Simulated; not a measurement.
## Geometry relaxation, with input and output: ZrH₃ClO₃F (part 2 of 2)

The same run, continued: ZrH₃ClO₃F, multiplicity 2; UKS PBE/def2-SVP. The run did not end well. The input holds or restrains some coordinates. It belongs to a series of runs on one base structure; here: pulled along the bonds that form and break, towards end A.

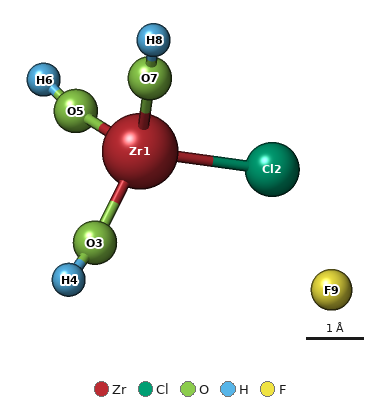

**Figure 1.** The geometry at step 14 of the log (ball-and-stick view, seen at a tilt; atoms are numbered from 1 in the order of the input).

## Trajectory as extended XYZ, continued
```
9
Properties=species:S:1:pos:R:3:forces:R:3 step=3 energy=-22689.45013
Zr    0.0058    0.0075   -0.0381    0.0404   0.0303  -0.0725
Cl   -0.0030   -0.0044    2.4096   -0.0516  -0.0727  -0.1678
O     1.8863   -0.0275   -0.6700   -0.7047  -0.5093   0.1105
H     2.2683   -0.9264   -0.8065    0.0675   0.4596  -0.0209
O    -0.9654    1.6177   -0.6726   -0.0639  -0.8821   0.0557
H    -1.9113    1.4727   -0.9095    0.3432   0.3155   0.0331
O    -0.9492   -1.6356   -0.6328    0.2656   0.6493   0.9126
H    -1.4236   -2.1526    0.0596    0.1023   0.0067  -0.4833
F     0.0001    0.0002    4.8978    0.0011   0.0026  -0.3674
9
Properties=species:S:1:pos:R:3:forces:R:3 step=4 energy=-22689.47156
Zr    0.0041    0.0031   -0.0717    0.0645   0.1018   0.7758
Cl   -0.0328   -0.0446    2.4137   -0.0171  -0.0196  -0.4218
O     1.8434   -0.0355   -0.7355   -0.0733  -0.4589  -0.0003
H     2.3138   -0.8943   -0.8293    0.0062   0.4082  -0.0542
O    -0.9425    1.5798   -0.7397   -0.3950  -0.3218  -0.0565
H    -1.9091    1.5349   -0.9216    0.3939   0.2371   0.0046
O    -0.9402   -1.6201   -0.6015   -0.0453   0.0655   0.5179
H    -1.4354   -2.1871    0.0270    0.0646  -0.0153  -0.3643
F     0.0067    0.0154    5.0962    0.0015   0.0029  -0.4012
9
Properties=species:S:1:pos:R:3:forces:R:3 step=5 energy=-22689.55660
Zr   -0.0154   -0.0340   -0.0447    0.0497   0.1010   0.7353
Cl   -0.0347   -0.0346    2.4470   -0.0213  -0.0320  -0.4345
O     1.8090   -0.0559   -0.7279   -0.0186  -0.2562   0.0406
H     2.3879   -0.8388   -0.8193   -0.0062   0.2258  -0.0666
O    -0.9368    1.5384   -0.7348   -0.2077  -0.1681   0.0171
H    -1.8971    1.6262   -0.8981    0.2061   0.1287  -0.0355
O    -0.9532   -1.6422   -0.5920   -0.1406  -0.0947   0.4698
H    -1.5056   -2.2999   -0.1226    0.1420   0.1019  -0.3190
F     0.0541    0.0922    5.1298   -0.0034  -0.0065  -0.4072
9
Properties=species:S:1:pos:R:3:forces:R:3 step=6 energy=-22689.60503
Zr   -0.0360   -0.0669    0.0179   -0.0375  -0.0685   0.8495
Cl   -0.1007   -0.0956    2.5137    0.0261   0.0297  -0.3987
O     1.7724   -0.0699   -0.6793    0.5910  -0.7060  -0.2529
H     2.4334   -0.7556   -0.9523   -0.5407   0.6675   0.2321
O    -0.9229    1.5037   -0.6897   -1.0347   0.1724  -0.3599
H    -1.8386    1.7322   -1.0020    0.9769  -0.1495   0.3273
O    -0.9687   -1.6763   -0.4774    0.9974   1.3612  -0.1893
H    -1.5401   -2.3985   -0.2866   -0.9710  -1.2928   0.2070
F     0.1093    0.1783    5.1932   -0.0076  -0.0140  -0.4152
9
Properties=species:S:1:pos:R:3:forces:R:3 step=7 energy=-22689.69457
Zr   -0.0563   -0.0936    0.0552   -0.0363   0.0056   0.8266
Cl   -0.1349   -0.0876    2.5497    0.0377   0.0231  -0.3449
O     1.7451   -0.1106   -0.6442    0.2307  -0.2238  -0.0751
H     2.4515   -0.7113   -0.9464   -0.1391   0.2010   0.0624
O    -0.9398    1.4652   -0.6660   -0.3142   0.0704  -0.1181
H    -1.8019    1.7856   -0.9916    0.2611  -0.0167   0.0863
O    -0.9868   -1.6870   -0.4483   -0.0042   0.0340   0.0528
H    -1.5526   -2.4701   -0.4729   -0.0196  -0.0684  -0.0685
F     0.1836    0.2609    5.2020   -0.0163  -0.0254  -0.4216
9
Properties=species:S:1:pos:R:3:forces:R:3 step=8 energy=-22689.74759
Zr   -0.0978   -0.1458    0.0851   -0.0900   0.0457   0.7385
Cl   -0.2648   -0.1377    2.5747    0.0905   0.0404  -0.2853
O     1.7139   -0.1754   -0.5670    0.1039  -0.0821   0.0088
H     2.5043   -0.6197   -0.9104   -0.0273   0.0682   0.0058
O    -0.9700    1.4066   -0.6442   -0.0825   0.0385  -0.0014
H    -1.7414    1.8973   -0.9665    0.0682   0.0031  -0.0040
O    -1.0310   -1.7267   -0.4407   -0.0651  -0.1352  -0.0109
H    -1.5389   -2.5268   -0.6405    0.0485   0.0715  -0.0193
F     0.3336    0.3798    5.1470   -0.0462  -0.0501  -0.4321
9
Properties=species:S:1:pos:R:3:forces:R:3 step=9 energy=-22689.73699 accepted=F
Zr   -0.1452   -0.1943    0.1079   -0.0470   0.0238   0.7048
Cl   -0.4066   -0.2055    2.5944    0.1720   0.0809  -0.2849
O     1.6843   -0.2345   -0.4832    1.0606  -0.3816  -0.4096
H     2.5553   -0.5091   -0.8737   -1.0787   0.3690   0.4746
O    -0.9991    1.3589   -0.6252   -0.8843   0.8613  -0.3946
H    -1.6665    2.0110   -0.9674    0.8723  -0.8300   0.4025
O    -1.0727   -1.7727   -0.4395   -0.2528  -0.5035  -0.2098
H    -1.5291   -2.5787   -0.7522    0.2496   0.4583   0.1532
F     0.4877    0.4765    5.0762   -0.0916  -0.0782  -0.4360
9
Properties=species:S:1:pos:R:3:forces:R:3 step=10 energy=-22689.76931
Zr   -0.1201   -0.1602    0.0962   -0.0307  -0.0287   0.6460
Cl   -0.3219   -0.1739    2.5844    0.1138   0.0604  -0.2832
O     1.7059   -0.1972   -0.5213   -0.0204  -0.0573   0.0464
H     2.5181   -0.5823   -0.8836   -0.0384   0.0608   0.0129
O    -0.9845    1.3981   -0.6303   -0.0558  -0.0107   0.0236
H    -1.7162    1.9330   -0.9730    0.0689  -0.0044  -0.0046
O    -1.0431   -1.7446   -0.4510    0.0507   0.0803   0.0427
H    -1.5352   -2.5424   -0.6840   -0.0220  -0.0377  -0.0456
F     0.4049    0.4211    5.0999   -0.0663  -0.0628  -0.4382
9
Properties=species:S:1:pos:R:3:forces:R:3 step=11 energy=-22689.78524
Zr   -0.1342   -0.1763    0.1117   -0.1150  -0.0183   0.7071
Cl   -0.3912   -0.2175    2.5961    0.1634   0.0903  -0.2616
O     1.6962   -0.2207   -0.4757    0.2029  -0.1071  -0.0534
H     2.5266   -0.5387   -0.8681   -0.1776   0.1120   0.0863
O    -0.9985    1.3800   -0.6110   -0.1671   0.1157  -0.0543
H    -1.6829    1.9606   -0.9830    0.1778  -0.1045   0.0587
O    -1.0530   -1.7545   -0.4524   -0.0658  -0.1303  -0.0544
H    -1.5323   -2.5489   -0.7338    0.0724   0.1214   0.0151
F     0.4772    0.4675    5.0537   -0.0911  -0.0793  -0.4435
9
Properties=species:S:1:pos:R:3:forces:R:3 step=12 energy=-22689.80921
Zr   -0.1619   -0.2019    0.1437   -0.0637   0.0329   0.6152
Cl   -0.4818   -0.2793    2.6214    0.2206   0.1246  -0.2440
O     1.6775   -0.2363   -0.4148    0.2198  -0.1087  -0.0490
H     2.5201   -0.4826   -0.8339   -0.2337   0.1037   0.1240
O    -1.0038    1.3640   -0.5827   -0.2036   0.1375  -0.0677
H    -1.6310    1.9811   -0.9970    0.2063  -0.1584   0.1013
O    -1.0603   -1.7703   -0.4755   -0.0849  -0.1395  -0.0485
H    -1.5303   -2.5555   -0.7950    0.0697   0.1142   0.0147
F     0.5796    0.5323    4.9713   -0.1306  -0.1063  -0.4460
9
Properties=species:S:1:pos:R:3:forces:R:3 step=13 energy=-22689.83938
Zr   -0.1862   -0.2256    0.1556   -0.1067   0.0492   0.7449
Cl   -0.5592   -0.3419    2.6245    0.2692   0.1567  -0.2302
O     1.6712   -0.2460   -0.3297    0.1940  -0.0879  -0.0816
H     2.5250   -0.4448   -0.7474   -0.1510   0.0732   0.0973
O    -1.0202    1.3541   -0.5435   -0.1679   0.1344  -0.1093
H    -1.6042    1.9915   -0.9863    0.1603  -0.1223   0.0955
O    -1.0726   -1.7815   -0.5080   -0.0979  -0.1817  -0.0941
H    -1.5386   -2.5564   -0.8576    0.0745   0.1157   0.0228
F     0.6929    0.6021    4.8299   -0.1745  -0.1373  -0.4454
9
Properties=species:S:1:pos:R:3:forces:R:3 step=14 energy=-22689.87935
Zr   -0.2136   -0.2416    0.2022   -0.0964   0.0355   0.5512
Cl   -0.6280   -0.4002    2.6594    0.3059   0.1926  -0.1855
O     1.6474   -0.2463   -0.2632   -0.0042  -0.0502   0.0624
H     2.5042   -0.4259   -0.6721    0.0615   0.0240  -0.0085
O    -1.0221    1.3421   -0.5162   -0.0593  -0.0032   0.0360
H    -1.5751    1.9849   -0.9813    0.0320   0.0171  -0.0015
O    -1.0730   -1.7803   -0.5369   -0.1407  -0.2407  -0.0785
H    -1.5250   -2.5440   -0.9320    0.1229   0.1953   0.0667
F     0.7932    0.6628    4.6775   -0.2217  -0.1704  -0.4424
9
Properties=species:S:1:pos:R:3:forces:R:3 step=15 energy=-22689.89173
Zr   -0.2364   -0.2551    0.2216   -0.1123  -0.0910   0.5923
Cl   -0.7121   -0.4672    2.6694    0.3735   0.2438  -0.2430
O     1.6394   -0.2622   -0.1883   -0.0557  -0.0357   0.0318
H     2.5060   -0.3966   -0.5955    0.0342   0.0268   0.0171
O    -1.0418    1.3389   -0.4768   -0.0676   0.0262  -0.0257
H    -1.5467    2.0023   -0.9694    0.0614  -0.0255   0.0435
O    -1.0777   -1.7891   -0.5569   -0.0787  -0.1208  -0.0587
H    -1.5163   -2.5430   -0.9837    0.1117   0.1769   0.0692
F     0.8937    0.7235    4.5170   -0.2666  -0.2007  -0.4265
9
Properties=species:S:1:pos:R:3:forces:R:3 step=16 energy=-22689.93004
Zr   -0.2433   -0.2583    0.2205   -0.0560  -0.0585   0.8029
Cl   -0.7659   -0.5043    2.6587    0.4313   0.2809  -0.2593
O     1.6462   -0.2755   -0.1352    0.1132  -0.0477  -0.1306
H     2.5281   -0.3896   -0.5283   -0.2120   0.0576   0.1402
O    -1.0576    1.3487   -0.4393   -0.1053   0.1031  -0.1642
H    -1.5458    2.0288   -0.9318    0.1283  -0.1234   0.1263
O    -1.0808   -1.7957   -0.5488    0.0094   0.0324  -0.0570
H    -1.5038   -2.5445   -0.9894   -0.0023  -0.0176  -0.0289
F     0.9309    0.7418    4.3311   -0.3067  -0.2268  -0.4293
9
Properties=species:S:1:pos:R:3:forces:R:3 step=17 energy=-22689.95885
Zr   -0.2605   -0.2746    0.2656   -0.1112  -0.0496   0.6511
Cl   -0.8365   -0.5589    2.6848    0.4713   0.3095  -0.2356
O     1.6293   -0.2883   -0.0767    0.0953  -0.0348  -0.0867
H     2.5153   -0.3611   -0.4674   -0.1632   0.0382   0.1194
O    -1.0596    1.3356   -0.4068   -0.0632   0.0576  -0.0991
H    -1.5122    2.0295   -0.9119    0.0981  -0.1016   0.1072
O    -1.0815   -1.7930   -0.5607    0.0139   0.0363  -0.0210
H    -1.4871   -2.5278   -1.0401    0.0092   0.0009  -0.0215
F     1.0007    0.7900    4.1507   -0.3502  -0.2566  -0.4138
9
Properties=species:S:1:pos:R:3:forces:R:3 step=18 energy=-22690.00051
Zr   -0.2728   -0.2881    0.3067   -0.1483  -0.0145   0.5069
Cl   -0.8861   -0.5981    2.7077    0.4848   0.3211  -0.1812
O     1.6153   -0.3012   -0.0257    0.0877  -0.0340  -0.0445
H     2.5056   -0.3435   -0.4068   -0.0912   0.0270   0.0861
O    -1.0551    1.3254   -0.3779   -0.0068  -0.0343   0.0078
H    -1.4935    2.0262   -0.8812    0.0408  -0.0157   0.0385
O    -1.0826   -1.7867   -0.5669   -0.0144  -0.0209  -0.0240
H    -1.4692   -2.5083   -1.0836    0.0399   0.0566   0.0164
F     1.0463    0.8258    3.9652   -0.3925  -0.2853  -0.4062
9
Properties=species:S:1:pos:R:3:forces:R:3 step=19 energy=-22690.04958
Zr   -0.2769   -0.2950    0.3383   -0.1646  -0.0247   0.5039
Cl   -0.9312   -0.6366    2.7250    0.5111   0.3419  -0.1677
O     1.6103   -0.3143    0.0144    0.0591  -0.0319  -0.0260
H     2.5046   -0.3256   -0.3555   -0.0208   0.0194   0.0580
O    -1.0513    1.3203   -0.3469    0.0293  -0.0768   0.0601
H    -1.4752    2.0298   -0.8468   -0.0028   0.0536  -0.0120
O    -1.0839   -1.7806   -0.5603   -0.0242  -0.0499  -0.0472
H    -1.4537   -2.4924   -1.1034    0.0543   0.0856   0.0420
F     1.0652    0.8460    3.7727   -0.4412  -0.3172  -0.4111
9
Properties=species:S:1:pos:R:3:forces:R:3 step=20 energy=-22690.10630
Zr   -0.2728   -0.2940    0.3792   -0.1398  -0.0801   0.4735
Cl   -0.9840   -0.6854    2.7480    0.5478   0.3749  -0.1720
O     1.6114   -0.3295    0.0391    0.0030  -0.0234   0.0042
H     2.5066   -0.3097   -0.3259    0.0141   0.0137   0.0414
O    -1.0454    1.3169   -0.3147    0.0159  -0.0198   0.0604
H    -1.4540    2.0333   -0.8188    0.0134   0.0207   0.0076
O    -1.0795   -1.7672   -0.5422    0.0047   0.0034  -0.0059
H    -1.4348   -2.4697   -1.1057    0.0458   0.0702   0.0306
F     1.0606    0.8568    3.5785   -0.5048  -0.3596  -0.4398
9
Properties=species:S:1:pos:R:3:forces:R:3 step=21 energy=-22690.17664
Zr   -0.2644   -0.2925    0.4208   -0.1049  -0.0505   0.4561
Cl   -1.0375   -0.7340    2.7634    0.5642   0.3929  -0.1267
O     1.6145   -0.3448    0.0594    0.0160  -0.0271   0.0039
H     2.5102   -0.2936   -0.3005    0.0230   0.0087   0.0357
O    -1.0342    1.3156   -0.2809    0.0230  -0.0089   0.0863
H    -1.4347    2.0345   -0.7878    0.0110   0.0213   0.0031
O    -1.0736   -1.7522   -0.5199    0.0036  -0.0027  -0.0072
H    -1.4181   -2.4462   -1.1010    0.0530   0.0830   0.0437
F     1.0458    0.8647    3.3841   -0.5888  -0.4167  -0.4949
9
Properties=species:S:1:pos:R:3:forces:R:3 step=22 energy=-22690.25637
Zr   -0.2441   -0.3148    0.4461   -0.0448   0.1492   0.5013
Cl   -1.0609   -0.7691    2.7728    0.5623   0.3850  -0.0841
O     1.6271   -0.3809    0.0447    0.0222  -0.0413   0.0216
H     2.5189   -0.3070   -0.3207    0.0219   0.0076   0.0352
O    -1.0091    1.3119   -0.2148    0.0364  -0.0440   0.0715
H    -1.4015    2.0454   -0.7063    0.0044   0.0310  -0.0032
O    -1.0690   -1.7479   -0.5179   -0.0184  -0.0407  -0.0128
H    -1.4104   -2.4331   -1.1104    0.0425   0.0698   0.0328
F     0.9569    0.9470    3.2439   -0.6265  -0.5166  -0.5624
9
Properties=species:S:1:pos:R:3:forces:R:3 step=23 energy=-22690.29377
Zr   -0.2354   -0.3133    0.4454    0.0108   0.1813   0.5535
Cl   -1.0619   -0.7972    2.7598    0.5481   0.3998  -0.0406
O     1.6360   -0.3921    0.0434    0.0137  -0.0453   0.0096
H     2.5311   -0.3129   -0.3130    0.0157   0.0076   0.0362
O    -0.9945    1.3219   -0.2009    0.0258  -0.0509   0.0533
H    -1.4010    2.0582   -0.6765    0.0054   0.0332  -0.0045
O    -1.0706   -1.7467   -0.5089   -0.0230  -0.0390  -0.0516
H    -1.4160   -2.4353   -1.0953    0.0439   0.0722   0.0375
F     0.9203    0.9689    3.1835   -0.6404  -0.5589  -0.5934
9
Properties=species:S:1:pos:R:3:forces:R:3 step=24 energy=-22690.44205
Zr   -0.2189   -0.2920    0.5000    0.1173   0.1888   0.5145
Cl   -1.1160   -0.8579    2.7774    0.5296   0.4129   0.0309
O     1.6409   -0.4000    0.0548   -0.0060  -0.0506   0.0183
H     2.5348   -0.3022   -0.2973    0.0509   0.0077   0.0139
O    -0.9820    1.3266   -0.1788    0.0109  -0.0023   0.0840
H    -1.3900    2.0539   -0.6671    0.0136   0.0177  -0.0041
O    -1.0581   -1.7181   -0.4729    0.0034   0.0011  -0.0088
H    -1.3961   -2.4025   -1.0706    0.0697   0.1198   0.0900
F     0.8934    0.9438    2.9921   -0.7894  -0.6950  -0.7387
9
Properties=species:S:1:pos:R:3:forces:R:3 step=25 energy=-22690.71431
Zr   -0.1817   -0.2583    0.5596    0.2745   0.4059   0.5251
Cl   -1.1731   -0.9055    2.7746    0.4401   0.3634   0.2270
O     1.6580   -0.3981    0.0454   -0.0054  -0.0592   0.0292
H     2.5434   -0.2984   -0.3226    0.1209   0.0121  -0.0206
O    -0.9622    1.3362   -0.1551    0.0185   0.0166   0.1221
H    -1.3842    2.0430   -0.6605    0.0089   0.0229  -0.0219
O    -1.0357   -1.6809   -0.4153   -0.0058  -0.0630  -0.0483
H    -1.3776   -2.3670   -1.0113    0.0929   0.1723   0.1642
F     0.8211    0.8807    2.8228   -0.9446  -0.8710  -0.9768
```

This output came from the following input.

## The input
```yaml
crystal:
  periodic: [false, false, false]
  atoms:
    - { symbol: Zr, position_ang: [0.0, 0.0, 0.0] }
    - { symbol: Cl, position_ang: [0.0, 0.0, 2.77] }
    - { symbol: O, position_ang: [1.952, 0.0, -0.6893] }
    - { symbol: H, position_ang: [2.2684, -0.9521, -0.806] }
    - { symbol: O, position_ang: [-0.975, 1.6891, -0.6893] }
    - { symbol: H, position_ang: [-1.9328, 1.4584, -0.9117] }
    - { symbol: O, position_ang: [-0.975, -1.6891, -0.6893] }
    - { symbol: H, position_ang: [-1.4296, -2.1548, 0.0831] }
    - { symbol: F, position_ang: [0.0, 0.0, 4.57] }
magnetization:
  spin_polarized: true
  initial_magnetization: 1
basis:
  gaussian: { orbitals: def2-SVP }
hamiltonian:
  xc: pbe
relax:
  f_tol: 0.15
  max_steps: 25
  restrain:
    - { distance: [1, 8], at: 2.7, k: 30.0 }
    - { distance: [0, 1], at: 2.52, k: 30.0 }
output:
  orbitals: {}
```

Launched with:
```bash
dft run input.yaml --threads 4 --pin off --max-ram 5120MiB --backend cpu --events-out ev --progress --plain --runs-dir out
```

## What the run reported

```tsv
quantity	value
outcome	not converged
hardware	4 threads of AMD EPYC (Zen 3), 32 GiB of memory available, shared host
wall time	94 s (CPU time 5.6 min)
peak memory	0.23 GiB
```

The run did not converge: “geometry relaxation did not converge after 25 steps: max|allowed force component| = 9.77e-1 eV/Å without the restraints, 9.65e-1 eV/Å with the forces of `relax.restrain` added, the figure compared with `relax.f_tol` (threshold 1.5e-1). Raise `relax.max_steps` over both its present limit and 25, loosen `relax.f_tol`, or start from a geometry closer to equilibrium …” Its last values aren't those of a finished run.
